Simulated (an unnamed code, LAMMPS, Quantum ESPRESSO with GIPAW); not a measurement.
# Separating shift and quadrupolar coupling in 23Na MQMAS of a model phosphosilicate glass

The model is a phosphosilicate glass of 26 atoms, P2Si3Ca2Na4O15, relaxed by DFT; shifts by GIPAW (PBE, against aqueous Na+), field gradients by PAW. The triple-quantum MAS spectrum is simulated at 11.7 T (131.8 MHz, spin 3/2), sheared, with both axes in ppm so that δ_F1 = δ_iso − (10/17) δ_QIS and the centre of gravity δ_F2 = δ_iso + δ_QIS.

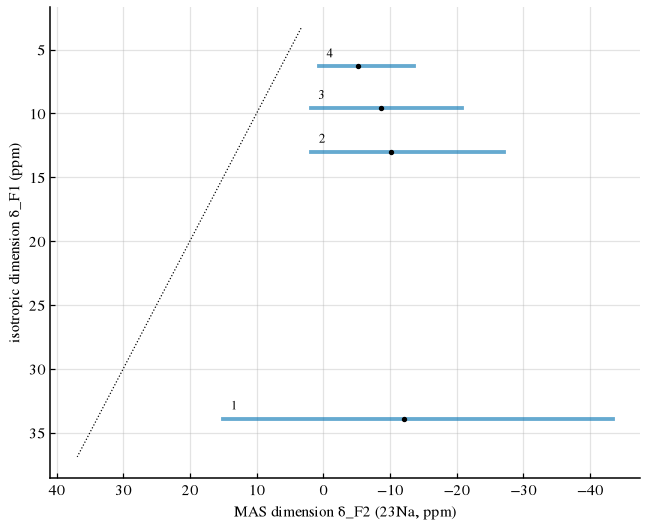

Each bar is the ridge of one atom, or of like atoms, drawn over its width; the dot is its centre of gravity, and the dotted line is δ_F1 = δ_F2.

```
ridge  atoms  δ_F1 (ppm)  δ_F2 (ppm)
    1      1       33.90      -12.05
    2      1       13.01      -10.24
    3      1        9.59       -8.66
    4      1        6.33       -5.17
```

**Question.** Find δ_iso and P_Q for each ridge.

δ_iso = (17 δ_F1 + 10 δ_F2) / 27 and δ_QIS = (17/27)(δ_F2 − δ_F1) = −25000 (P_Q/ν0)² ppm, with P_Q = |C_Q| (1 + η²/3)^½.

```
ridge  δ_iso (ppm)  P_Q (MHz)  surroundings in the model  mean bond (Å)  bridge angle (°)
    1         16.9       4.48                      Na[5]          2.387                 -
    2          4.4       3.19                      Na[5]          2.473                 -
    3          2.8       2.83                      Na[6]          2.504                 -
    4          2.1       2.24                      Na[4]          2.437                 -
```

The last columns come from the model and can't be read from the spectrum alone. By surroundings the 23Na shifts are Na[5]: 4.4 to 16.9; Na[6]: 2.8; Na[4]: 2.1 ppm. A cell this small, quenched at 20 K/ps, samples local units but gives no reliable shares of them. Strain and the lack of motion tend to raise the couplings of tetrahedral and modifier sites above measured ones. The k mesh (2×2×2, shifted) is coarse and was not converged for this cell. The reference line of 23Na has a scatter of 2.9 ppm.

Measured cost of this study's runs, whether or not they are used above (PBE, Na4Ca2Si3P2O15, 26 atoms, k-mesh 2×2×2), on shared hosts:

| program | run | cutoff | hardware | wall time |
| --- | --- | --- | --- | --- |
| unnamed code | SCF and fields at the nuclei | 420 eV | 4 threads of Arm Neoverse V1 | 10 s |

Each time is that of one step. Some steps read the files of earlier runs, which need not all be listed here.

[Logs are printed without paths, hosts, clocks, repeated set-up lines and the standing remarks that a program may print on its own settings, such as how far it seeks lower states.]

[Hosts, paths, dates, database ids (printed as entryN), source tags and the programs' standing remarks are cut or masked in the printed files.]

[Where a shifted k mesh is named, it is that of the shielding runs; field gradients and relaxations by the unnamed code can have run on the unshifted mesh.]

[This study's Quantum ESPRESSO runs used a patched development version (8.0dev).]
